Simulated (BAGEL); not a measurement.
**ROHF/def2-SVP (density fitting with cc-pvqz-jkfit) run of C2H6BFN (SMILES [CH2]N(C)BF)**

Aim: the vertical doublet–quartet gap of C2H6BFN at ROHF/def2-SVP (density fitting with cc-pvqz-jkfit), from 2 runs. 

Program for the calculation: BAGEL 1.2.2.

1 further run of the same task is left out (set aside as unsound or not needed).

### Step 1. The system as given

C2H6BFN: 11 atoms, total charge 0, spin state doublet. As SMILES, `[CH2]N(C)BF`. Geometry: relaxed at PBE0-D4/def2-TZVP. This is one conformer, not always the lowest.

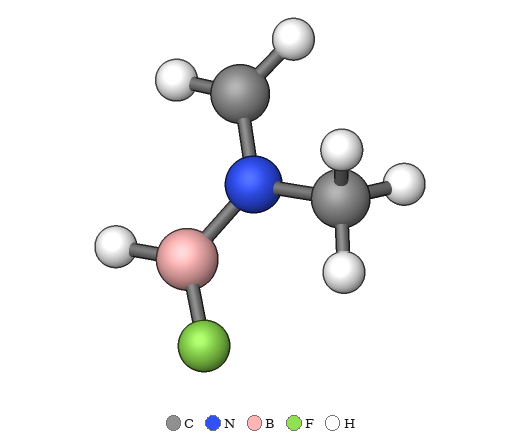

The structure, seen from a chosen angle (carbon grey, nitrogen blue, boron pink, fluorine green, hydrogen white).

### Step 2. A single-point energy at ROHF/def2-SVP (density fitting with cc-pvqz-jkfit)

The input, job.json:

```json
{ "bagel": [

{
  "title": "molecule",
  "basis": "svp",
  "df_basis": "cc-pvqz-jkfit",
  "angstrom": true,
  "geometry": [
    { "atom": "C", "xyz": [       0.701600,      -0.104700,       1.290600 ] },
    { "atom": "N", "xyz": [       0.130900,      -0.117000,       0.039400 ] },
    { "atom": "C", "xyz": [      -0.917500,       0.860900,      -0.196900 ] },
    { "atom": "B", "xyz": [       0.535300,      -1.024300,      -0.960300 ] },
    { "atom": "F", "xyz": [      -0.055300,      -0.989500,      -2.159600 ] },
    { "atom": "H", "xyz": [       1.484100,      -0.813100,       1.510600 ] },
    { "atom": "H", "xyz": [       0.353500,       0.610300,       2.019600 ] },
    { "atom": "H", "xyz": [      -1.295100,       0.759800,      -1.211800 ] },
    { "atom": "H", "xyz": [      -1.742000,       0.710000,       0.505000 ] },
    { "atom": "H", "xyz": [      -0.528600,       1.873800,      -0.062400 ] },
    { "atom": "H", "xyz": [       1.398600,      -1.823200,      -0.753800 ] }
  ]
},

{
  "title": "rohf",
  "nopen": 1
},

{
  "title": "print",
  "file": "orbitals.molden",
  "orbitals": true
}

]}
```

Launch:

```console
BAGEL_NUM_THREADS=1 BAGEL job.json > job.out
```

The log of the run:

```text
* using 1 threads per process

  ===============================================================
  ===============================================================

  *** Geometry ***

  { "atom" : "C", "xyz" : [      1.325832,     -0.197854,      2.438881 ] },
  { "atom" : "N", "xyz" : [      0.247365,     -0.221098,      0.074455 ] },
  { "atom" : "C", "xyz" : [     -1.733824,      1.626865,     -0.372087 ] },
  { "atom" : "B", "xyz" : [      1.011570,     -1.935646,     -1.814704 ] },
  { "atom" : "F", "xyz" : [     -0.104502,     -1.869884,     -4.081053 ] },
  { "atom" : "H", "xyz" : [      2.804543,     -1.536536,      2.854620 ] },
  { "atom" : "H", "xyz" : [      0.668018,      1.153300,      3.816491 ] },
  { "atom" : "H", "xyz" : [     -2.447384,      1.435814,     -2.289970 ] },
  { "atom" : "H", "xyz" : [     -3.291903,      1.341706,      0.954312 ] },
  { "atom" : "H", "xyz" : [     -0.998909,      3.540969,     -0.117919 ] },
  { "atom" : "H", "xyz" : [      2.642971,     -3.445349,     -1.424476 ] },

  Number of auxiliary basis functions:      836

  Since a DF basis is specified, we compute 2- and 3-index integrals:
    o Being stored without compression. Storage requirement is 0.067 GB

  Number of basis functions:      100
  Number of electrons      :       39

    * METHOD: MOLECULE                             0.59

  *** Open-shell HF ***

  === Nuclear Repulsion ===
   166.4325230951

      * DIIS with orbital gradients will be used.

  === ROHF iteration (svp) ===
      0       -257.46378676          0.02922318           0.27
      1       -257.60855366          0.01588522           0.25
      2       -257.63764859          0.00874772           0.24
      3       -257.65084853          0.00100206           0.24
      4       -257.65131051          0.00033682           0.24
      5       -257.65146666          0.00017772           0.25
      6       -257.65150060          0.00004348           0.25
      7       -257.65153843          0.00001498           0.24
      8       -257.65154546          0.00000542           0.24
      9       -257.65154680          0.00000193           0.24
     10       -257.65154688          0.00000065           0.25
     11       -257.65154704          0.00000029           0.24
     12       -257.65154706          0.00000009           0.24
     13       -257.65154708          0.00000003           0.23
     14       -257.65154708          0.00000001           0.23
     15       -257.65154708          0.00000000           0.23
    * SCF iteration converged.

    * S^2 (ROHF) is 0.7500

    * Permanent dipole moment:
           (    0.116096,    -0.410542,    -0.600221) a.u.

    * METHOD: ROHF                                 4.12

    * METHOD: PRINT                                0.01

  ===============================================================
```

It took 5.1 s on 1 thread of Intel Xeon 6975P-C (Granite Rapids), shared host; peak memory 0.21 GiB.

### Step 3. The quartet, same level

The input, job.json:

```json
{ "bagel" : [

{
  "title" : "molecule",
  "basis" : "svp",
  "df_basis" : "cc-pvqz-jkfit",
  "angstrom" : "true",
  "geometry" : [
    { "atom" : "C", "xyz" : [       0.701600,      -0.104700,       1.290600 ] },
    { "atom" : "N", "xyz" : [       0.130900,      -0.117000,       0.039400 ] },
    { "atom" : "C", "xyz" : [      -0.917500,       0.860900,      -0.196900 ] },
    { "atom" : "B", "xyz" : [       0.535300,      -1.024300,      -0.960300 ] },
    { "atom" : "F", "xyz" : [      -0.055300,      -0.989500,      -2.159600 ] },
    { "atom" : "H", "xyz" : [       1.484100,      -0.813100,       1.510600 ] },
    { "atom" : "H", "xyz" : [       0.353500,       0.610300,       2.019600 ] },
    { "atom" : "H", "xyz" : [      -1.295100,       0.759800,      -1.211800 ] },
    { "atom" : "H", "xyz" : [      -1.742000,       0.710000,       0.505000 ] },
    { "atom" : "H", "xyz" : [      -0.528600,       1.873800,      -0.062400 ] },
    { "atom" : "H", "xyz" : [       1.398600,      -1.823200,      -0.753800 ] }
  ]
},

{
  "title" : "rohf",
  "nopen" : 3
},

{
  "title" : "print",
  "file" : "orbitals.molden",
  "orbitals" : "true"
}

]}
```

Launch:

```console
BAGEL_NUM_THREADS=1 BAGEL job.json > job.out
```

The log of the run:

```text
* using 1 threads per process

  ===============================================================
  ===============================================================

  *** Geometry ***

  { "atom" : "C", "xyz" : [      1.325832,     -0.197854,      2.438881 ] },
  { "atom" : "N", "xyz" : [      0.247365,     -0.221098,      0.074455 ] },
  { "atom" : "C", "xyz" : [     -1.733824,      1.626865,     -0.372087 ] },
  { "atom" : "B", "xyz" : [      1.011570,     -1.935646,     -1.814704 ] },
  { "atom" : "F", "xyz" : [     -0.104502,     -1.869884,     -4.081053 ] },
  { "atom" : "H", "xyz" : [      2.804543,     -1.536536,      2.854620 ] },
  { "atom" : "H", "xyz" : [      0.668018,      1.153300,      3.816491 ] },
  { "atom" : "H", "xyz" : [     -2.447384,      1.435814,     -2.289970 ] },
  { "atom" : "H", "xyz" : [     -3.291903,      1.341706,      0.954312 ] },
  { "atom" : "H", "xyz" : [     -0.998909,      3.540969,     -0.117919 ] },
  { "atom" : "H", "xyz" : [      2.642971,     -3.445349,     -1.424476 ] },

  Number of auxiliary basis functions:      836

  Since a DF basis is specified, we compute 2- and 3-index integrals:
    o Being stored without compression. Storage requirement is 0.067 GB

  Number of basis functions:      100
  Number of electrons      :       39

    * METHOD: MOLECULE                             0.58

  *** Open-shell HF ***

  === Nuclear Repulsion ===
   166.4325230951

      * DIIS with orbital gradients will be used.

  === ROHF iteration (svp) ===
      0       -257.13501049          0.02976115           0.25
      1       -257.31851872          0.01756410           0.23
      2       -257.36989528          0.00920126           0.23
      3       -257.38995438          0.00264307           0.26
      4       -257.39510039          0.00078698           0.23
      5       -257.39586075          0.00017480           0.25
      6       -257.39596995          0.00003113           0.23
      7       -257.39597972          0.00001483           0.23
      8       -257.39598223          0.00000489           0.23
      9       -257.39598218          0.00000226           0.23
     10       -257.39598230          0.00000059           0.24
     11       -257.39598234          0.00000023           0.24
     12       -257.39598233          0.00000014           0.23
     13       -257.39598234          0.00000010           0.23
     14       -257.39598233          0.00000005           0.23
     15       -257.39598234          0.00000002           0.24
     16       -257.39598234          0.00000001           0.23
    * SCF iteration converged.

    * S^2 (ROHF) is 3.7500

    * Permanent dipole moment:
           (    0.775909,    -1.795672,    -2.023526) a.u.

    * METHOD: ROHF                                 4.24

    * METHOD: PRINT                                0.01

  ===============================================================
```

Wall time 5.1 s (1 thread of Intel Xeon 6975P-C (Granite Rapids), shared host); peak memory 0.21 GiB.

### Step 4. What came out

At ROHF/def2-SVP (density fitting with cc-pvqz-jkfit):

| quantity | value |
| --- | --- |
| doublet: total energy | -257.65155 Eh |
| doublet: dipole moment | 1.87 D |
| doublet: ⟨S²⟩ | 0.750 |
| quartet: total energy | -257.39598 Eh |
| quartet: dipole moment | 7.15 D |
| quartet: ⟨S²⟩ | 3.750 |
| vertical energy of the quartet above the doublet | 6.954 eV |

At this shape the quartet lies 6.95 eV (671 kJ/mol) above the doublet.
